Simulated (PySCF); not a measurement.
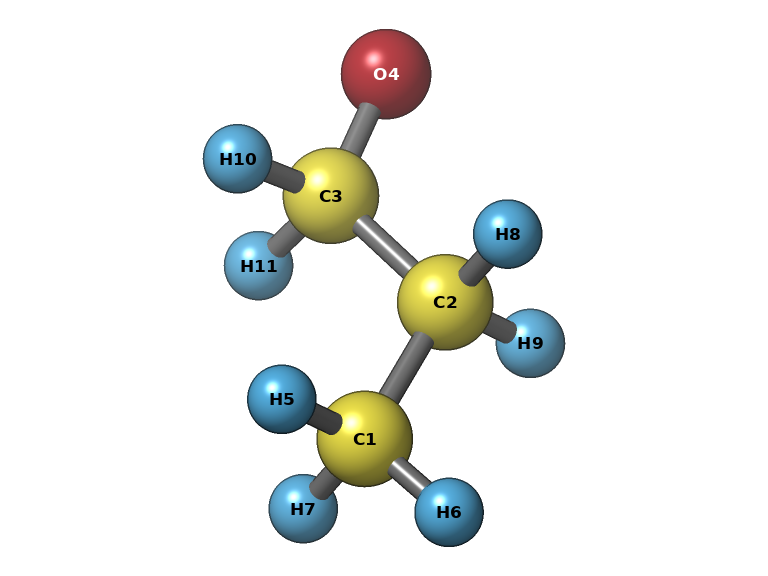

Charge 0, doublet. Computed geometry: GFN2-xTB optimisation. No frequency run is at hand to confirm it as a minimum. Method: UKS B3LYP, pcH-1 on C H O, non-relativistic (PySCF 2.14.0).

Give the isotropic hyperfine couplings (Fermi-contact term alone) of C1, C2, C3, O4, H5, H6, H7, H8, H9, H10, H11.

```
atom  isotope  a_iso (MHz)
  C1      13C         −0.9
  C2      13C         −7.0
  C3      13C        −45.0
  O4      17O        −49.3
  H5       1H          0.8
  H6       1H         −0.5
  H7       1H          0.8
  H8       1H          1.7
  H9       1H          1.7
 H10       1H        260.7
 H11       1H        257.1
```

The run warned: orbitally degenerate or nearly so: second-order g, spin-orbit hyperfine and D do not apply.

The PySCF run behind this (11 atoms in its input) took 17 s on one thread of Arm Neoverse V1, with a peak memory of 0.54 GiB. The host was shared with other jobs.
